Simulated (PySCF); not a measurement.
# Frequency calculation of GaH3S

The run: frequency calculation of GaH3S. Method and program: RKS PBE0-D4/def2-TZVP, density fitting (PySCF 2.14.0).

The geometry comes from this level: PBE0-D4/def2-TZVP.

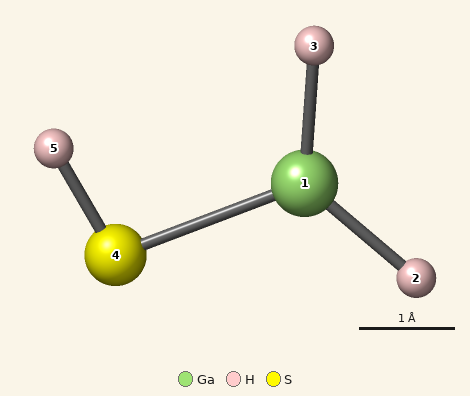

Fig. 1: The structure (ball-and-stick view, seen at a tilt; atoms are numbered from 1 in the order of the input). Sticks mark near contacts.

### The input
```python
import json, numpy as np
from pyscf import gto, scf, dft, mp, cc
EV, BOHR = 27.211386245988, 0.529177210903
mol = gto.M(atom="""
Ga -1.058221 -1.341610 0.097877
H -1.348829 -1.966348 -1.300871
H 0.180031 -1.622453 1.005839
S -2.574616 0.074708 0.826493
H -1.946817 0.331415 1.985288
""", basis="def2-tzvp", charge=0, spin=0, max_memory=8670, verbose=0)
def mean_field(mol, dm=None):
    mf = dft.RKS(mol, xc="pbe0").density_fit()
    mf.conv_tol = 1e-9; mf.grids.level = 4
    mf.kernel(dm0=dm)
    if not mf.converged: mf = mf.newton().run(mf.mo_coeff, mf.mo_occ)
    assert mf.converged
    return mf
def d4(mol):
    from pyscf.dispersion.dftd4 import DFTD4Dispersion
    real = gto.M(atom=[(mol.atom_pure_symbol(i), mol.atom_coord(i)) for i in range(5)], unit='B', charge=mol.charge, spin=None, basis='def2-svp', verbose=0)
    r = DFTD4Dispersion(real, xc="pbe0", atm=True).get_dispersion(grad=True); return r["energy"], r["gradient"]
def energy_and_gradient(mol, dm=None):
    mf = mean_field(mol, dm); e, g = d4(mol)
    return mf, (mf.e_tot + e) * EV, (mf.nuc_grad_method().kernel()[:5] + g) * EV / BOHR
out = {}
from pyscf.hessian import thermo
mf = mean_field(mol); n = mol.natm; h = mf.Hessian().kernel(); x0 = mol.atom_coords()
for i in range(n):
    for a in range(3):
        g = []
        for s in (1, -1):
            x = x0.copy(); x[i, a] += s * 0.005; g.append(d4(mol.set_geom_(x, unit='B', inplace=False))[1])
        h[i, :, a, :] += (g[0] - g[1]) / 0.01
for i in range(n): h[i, i] -= h[i].sum(0)  # translational sum rule: the analytic Hessian lacks the grid's response
w = thermo.harmonic_analysis(mol, h, imaginary_freq=False)['freq_wavenumber']; r = w[w > 0] * 1.239842e-4; T = [298.15, 498.15, 698.15, 898.15]
print("Vibrations: " + " ".join(f"{a:.2f}" for a in w) + f" cm⁻¹, zero-point energy {r.sum() / 2:.6f} eV")
A = [r.sum() / 2 + 8.617333e-5 * t * np.log(1 - np.exp(-r / 8.617333e-5 / t)).sum() for t in T]
out.update(energy=(mf.e_tot + d4(mol)[0]) * EV, converged=True, hessian=(h.transpose(0, 2, 1, 3).reshape(3 * n, -1) * EV / BOHR**2).round(5).tolist(), temperatures=T, free_energy=A)
out['s2'] = mf.spin_square()[0]; out['nelec'] = mol.nelec
print(f"Total energy {out['energy']:.6f} eV, <S^2> {out['s2']:.4f}")
json.dump(out, open("out.json", "w"), default=float)
```

Launch command:
```bash
OMP_NUM_THREADS=4 python run.py
```

### Log
```
Vibrations: 399.45 409.46 429.87 595.84 709.61 737.31 1996.63 2012.62 2718.72 cm⁻¹, zero-point energy 0.620510 eV
Total energy -63252.569078 eV, <S^2> 0.0000
```

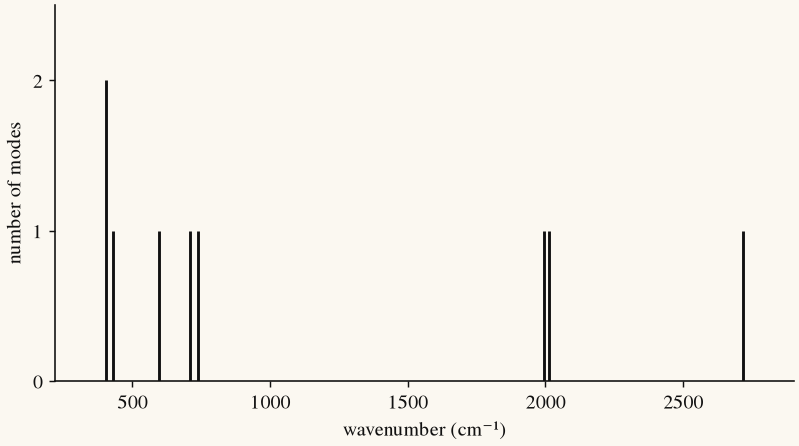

Fig. 2: Harmonic vibrational wavenumbers from the force constants; neighbouring modes closer than 11 cm⁻¹ are counted in one stick. 9 modes from 399 to 2719 cm⁻¹, none imaginary.

### Key numbers

```tsv
quantity	value
outcome	converged
total energy	−63252.5691 eV
hardware	4 threads of Arm Neoverse V2, 23 GiB of memory available, shared host
wall time	41 s (CPU time 2.4 min)
peak memory	1.4 GiB
```
